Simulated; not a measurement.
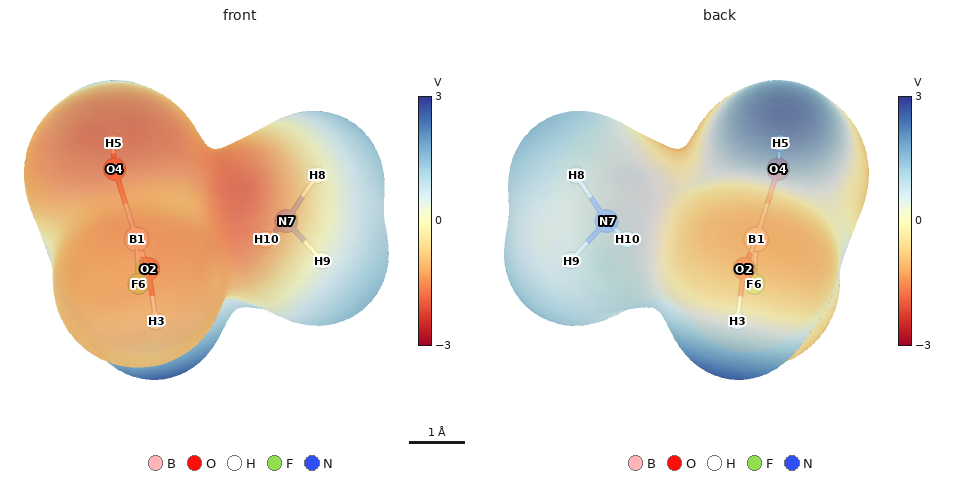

BFH₂O₂···NH₃. The molecular electrostatic potential painted on the density surface at 0.002 e/bohr³, seen from the front and from behind; the colour scale runs from red (negative) to blue (positive).

Not at a stationary point (largest force 0.8 eV/Å).

Method: RKS B3LYP-D4/def2-SVP.

Input

```
crystal:
  periodic: [false, false, false]
  atoms:
    - { symbol: B, position_ang: [0.0, 0.0, 0.0] }
    - { symbol: O, position_ang: [0.0, 0.0, 1.76] }
    - { symbol: H, position_ang: [-0.9095, -0.2814, 2.0971] }
    - { symbol: O, position_ang: [1.2211, 0.0, -0.705] }
    - { symbol: H, position_ang: [1.5209, -0.9519, -0.8599] }
    - { symbol: F, position_ang: [-1.1431, 0.0, -0.66] }
    - { symbol: "N", position_ang: [0.0829, 1.7537, 0.5833] }
    - { symbol: H, position_ang: [0.4765, 1.9752, 1.5423] }
    - { symbol: H, position_ang: [-0.2631, 2.537, -0.0414] }
    - { symbol: H, position_ang: [0.0529, 1.1189, 1.5507] }
basis:
  gaussian: { orbitals: def2-SVP }
hamiltonian:
  xc: b3lyp
  dispersion: d4
relax:
  f_tol: 0.15
  max_steps: 25
  restrain:
    - { distance: [0, 6], at: 2.75, k: 30.0 }
    - { distance: [9, 1], at: 2.21, k: 30.0 }
    - { distance: [0, 1], at: 1.41, k: 30.0 }
    - { distance: [9, 6], at: 1.06, k: 30.0 }
output:
  orbitals: {}
```

Launched as:

```sh
dft run input.yaml --threads 2 --pin off --max-ram 3072MiB --backend cpu --events-out ev --progress --plain --runs-dir out
```

The fields are those of the run's last geometry, not of the input's.

Which sites attract a positive test charge, and which a negative one?

A positive charge is drawn to the negative regions and a negative charge to the positive ones. The most negative region (about −1.9 V, or −44 kcal/mol for a unit charge) lies over the gap between the two molecules, near B1 and N7, the most positive (about +2.5 V, or +58 kcal/mol for a unit charge) over H3. N7 is a likely acceptor of a hydrogen bond.

Cost: the B3LYP-D4/def2-SVP relaxation behind this (10 atoms in its input) needed 37 s on 2 threads of Arm Neoverse V1, with a peak memory of 0.17 GiB. The host was shared with other jobs. The program was a development build.
